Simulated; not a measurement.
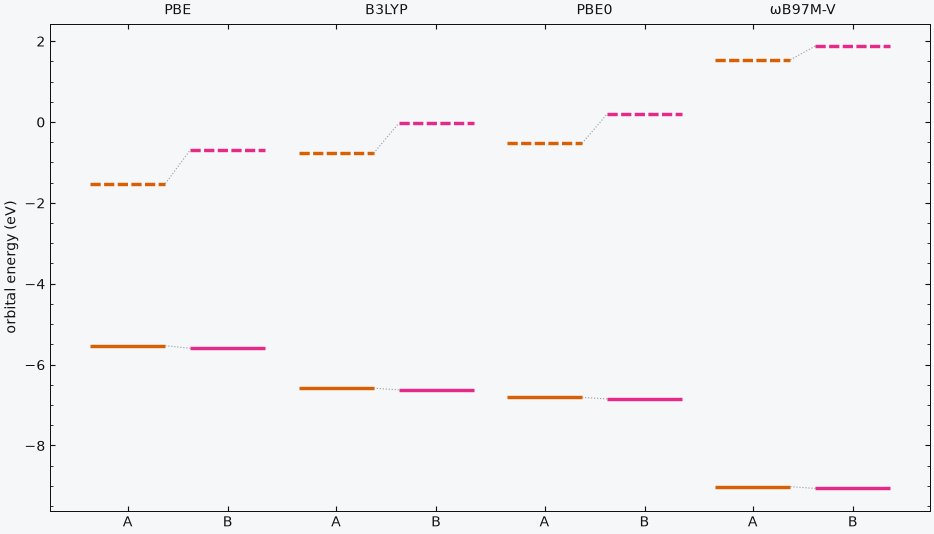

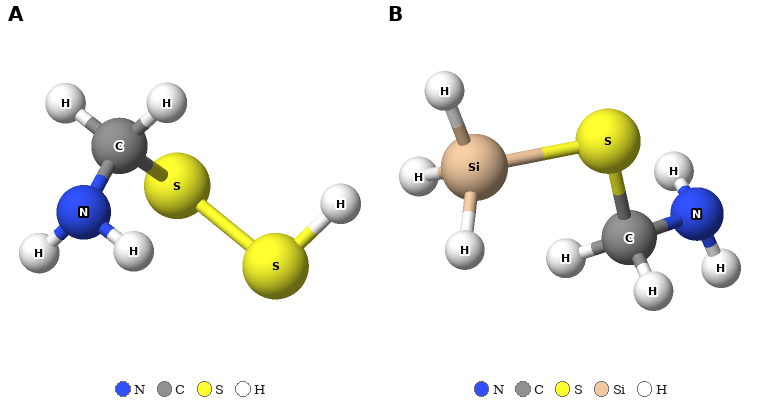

One change: A, CH₅NS₂ (SMILES NCSS), becomes B, CH₇NSSi (SMILES NCS[SiH3]). SH on S is replaced by SiH₃. HOMO (solid) and LUMO (dashed) computed in def2-TZVPP at PBE0-D4/def2-TZVP geometries, both minima by their frequencies, gas phase. Empty levels above zero depend strongly on the basis.

What does the change do to HOMO and LUMO?

PBE: the HOMO falls by 0.06 eV, the LUMO rises by 0.84 eV, and the separation goes from 4.01 to 4.91 eV. B3LYP: the HOMO falls by 0.04 eV, the LUMO rises by 0.74 eV, and the separation goes from 5.81 to 6.59 eV. PBE0: the HOMO falls by 0.04 eV, the LUMO rises by 0.72 eV, and the separation goes from 6.28 to 7.04 eV. ωB97M-V: the HOMO falls by 0.05 eV, the LUMO rises by 0.34 eV, and the separation goes from 10.55 to 10.94 eV.

Do the functionals agree on the effect?

They agree on the direction for both levels; the HOMO shift lies between −0.06 and −0.04 eV and the LUMO shift between 0.34 and 0.84 eV, while the separations themselves differ by up to 6.5 eV between functionals.

Note: one conformer of each flexible molecule.
